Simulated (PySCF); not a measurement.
# Run report: Cf³⁺, atomic calculation

System: Cf³⁺, configuration 1s2 2s2 2p6 3s2 3p6 3d10 4s2 4p6 4d10 4f14 5s2 5p6 5d10 5f9 6s2 6p6, multiplicity 6.
Method: unrestricted r2SCAN, cc-pwCVTZ-X2C, spin-free X2C-1e, Gaussian nucleus (PySCF).

**Log (extracts)**
```
damping factor = 0
level_shift factor = 0
DIIS = <class 'pyscf.scf.diis.CDIIS'>
diis_start_cycle = 1
diis_space = 10
diis_damp = 0
SCF conv_tol = 1e-09
SCF conv_tol_grad = None
number electrons alpha = 50  beta = 45
XC functionals = R2SCAN
    J. W. Furness, A. D. Kaplan, J. Ning, J. P. Perdew, and J. Sun.,  J. Phys. Chem. Lett. 11, 8208-8215 (2020)
    J. W. Furness, A. D. Kaplan, J. Ning, J. P. Perdew, and J. Sun.,  J. Phys. Chem. Lett. 11, 9248-9248 (2020)
    J. W. Furness, A. D. Kaplan, J. Ning, J. P. Perdew, and J. Sun.,  J. Phys. Chem. Lett. 11, 8208-8215 (2020)
    J. W. Furness, A. D. Kaplan, J. Ning, J. P. Perdew, and J. Sun.,  J. Phys. Chem. Lett. 11, 9248-9248 (2020)
cycle= 1 E= -32943.028142718  delta_E= -0.0285  |g|= 0.157  |ddm|= 0.441
cycle= 2 E= -32943.0274229033  delta_E= 0.00072  |g|= 0.179  |ddm|= 0.071
cycle= 3 E= -32943.0294346879  delta_E= -0.00201  |g|= 0.0213  |ddm|= 0.0378
cycle= 4 E= -32943.0294722263  delta_E= -3.75e-05  |g|= 0.000589  |ddm|= 0.00551
cycle= 5 E= -32943.0294722915  delta_E= -6.51e-08  |g|= 0.00025  |ddm|= 0.000455
cycle= 6 E= -32943.0294723008  delta_E= -9.3e-09  |g|= 6.95e-05  |ddm|= 0.000108
cycle= 7 E= -32943.0294723014  delta_E= -6.48e-10  |g|= 2.43e-06  |ddm|= 2.02e-05
converged SCF energy = -32943.0294723014  <S^2> = 8.7541708  2S+1 = 6.0013901
```

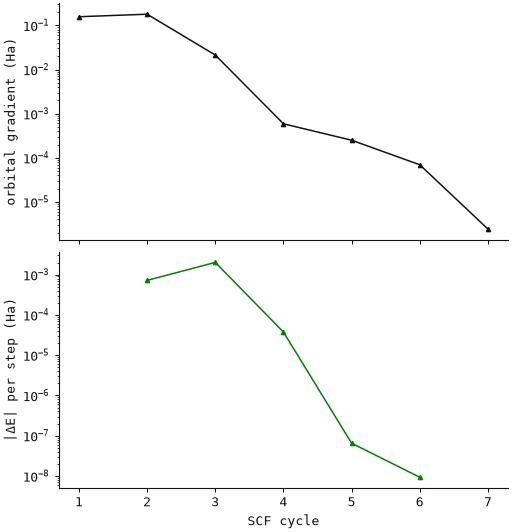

Convergence: orbital gradient and change of the energy from step to step (the smallest changes aren't drawn) against the SCF cycle. The residual falls almost steadily, with no more than small rises or pauses. It goes from 0.16 to 2.4×10⁻⁶ in 7 steps.

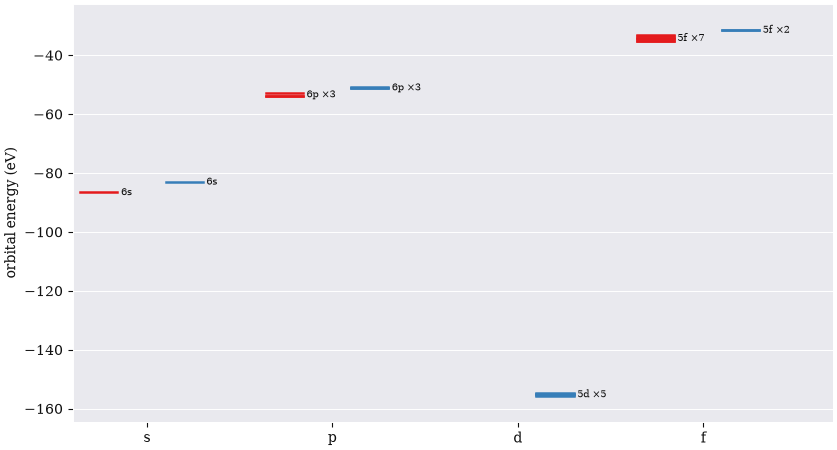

Orbital energies of the mean field, from the top down to −155.8 eV, by angular momentum, α spin at the left of each column and β at the right; ×n counts the orbitals under one label. The highest filled orbital is 5f β at −31.4 eV, the lowest empty one f β at −30.3 eV.

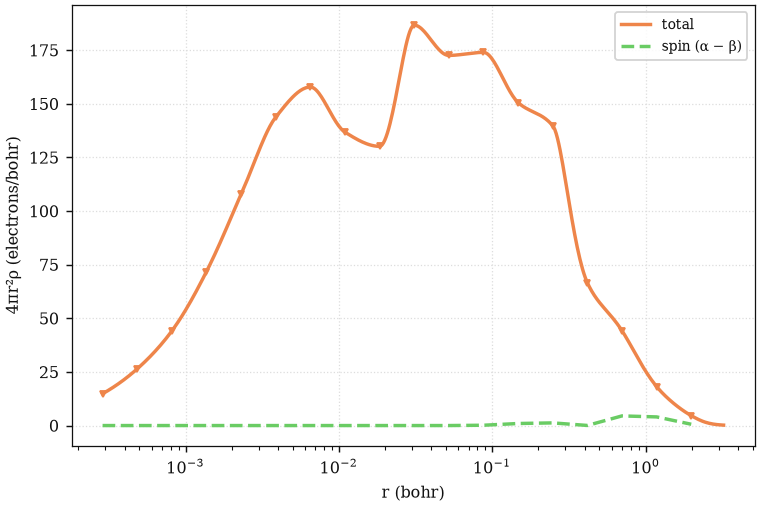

Spherically averaged radial density 4πr²ρ of the mean field and its spin part; markers are the stored points, which are sparse, and the line is a monotone interpolation between them. The largest stored value is 187 electrons/bohr at r = 0.031 bohr. Root-mean-square radii of the shells: 5s 0.626, 5p 0.705, 5d 0.824, 5f 1.23, 6s 1.37, 6p 1.68 bohr.

**Input**
```python
from pyscf import gto, scf, dft, mp, cc
import basis_set_exchange as bse
mol = gto.M(atom="Cf 0 0 0", charge=3, spin=5, symmetry="D2h",
            basis=gto.basis.parse(bse.get_basis("cc-pwCVTZ-X2C", elements=["Cf"], fmt="nwchem", header=False)),
            nucmod="G")
mf = dft.UKS(mol, xc="R2SCAN").sfx2c1e()
mf.irrep_nelec = {'Ag': (12, 12), 'B1g': (3, 3), 'B2g': (3, 3), 'B3g': (3, 3), 'Au': (2, 1), 'B1u': (9, 7), 'B2u': (9, 9), 'B3u': (9, 7)}
mf.kernel()
```

The script is an equivalent of what the driver set up; the driver started from orbitals of its own, so the log can be shorter than this script's would be, and it computed the properties (radii, ⟨L²⟩, response) afterwards. It held the occupations shell by shell, which the script's counts by irreducible representation don't always enforce.

Launched within a batch (the task file carries these settings):
```bash
OMP_NUM_THREADS=1 python <driver script> TASK.json OUT
```

**Key numbers**

- outcome: converged
- total energy: −32943.0295 hartree
- ⟨S²⟩: 8.754
- ⟨L²⟩: 24.02
- SCF iterations: 7
- hardware: 1 thread of Arm Neoverse V1, 23 GiB of memory available, shared host
- wall time: 43 s

**Notes**

Radii and densities are those of the two-component orbitals, without the picture-change correction, so the innermost s shells come out slightly too small (about 1 % for 1s near Z = 40, more for heavier atoms). ⟨L²⟩ departs from that of the intended term, so the determinant mixes terms.
